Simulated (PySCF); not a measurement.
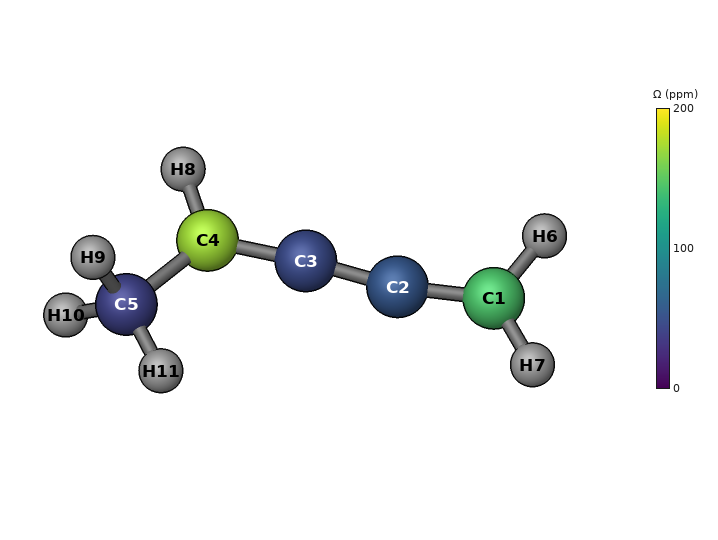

The C atoms are coloured by the span of their shielding tensor. Geometry: a frame of a GFN2-xTB molecular-dynamics simulation, not a minimum. Method: GIAO PBE0/pcSseg-1 NMR shielding, non-relativistic, gas phase (PySCF 2.14.0). Principal shieldings σ11 ≤ σ22 ≤ σ33, span Ω = σ33 − σ11, skew κ = 3(σiso − σ22)/Ω.

**Which C atom has the most anisotropic shielding?**

C4, with a span of 171 ppm.

Give the shielding tensors of the C atoms.

```csv
atom,σ11,σ22,σ33,σiso,Ω,κ
C1,23.9,77.7,168.0,89.9,144.2,0.25
C2,−27.1,17.2,27.9,6.0,55.0,−0.61
C3,−21.1,9.0,25.2,4.4,46.3,−0.30
C4,−10.7,38.5,160.5,62.8,171.2,0.43
C5,139.0,160.0,179.1,159.4,40.1,−0.05
```

Shieldings and span in ppm.

Time and hardware: the PBE0/pcSseg-1 NMR shielding run behind this (11 atoms in its input) took 5.5 s (wall time) on one thread of Arm Neoverse V1, with a peak memory of 0.52 GiB. The host was shared, so the time is rough.
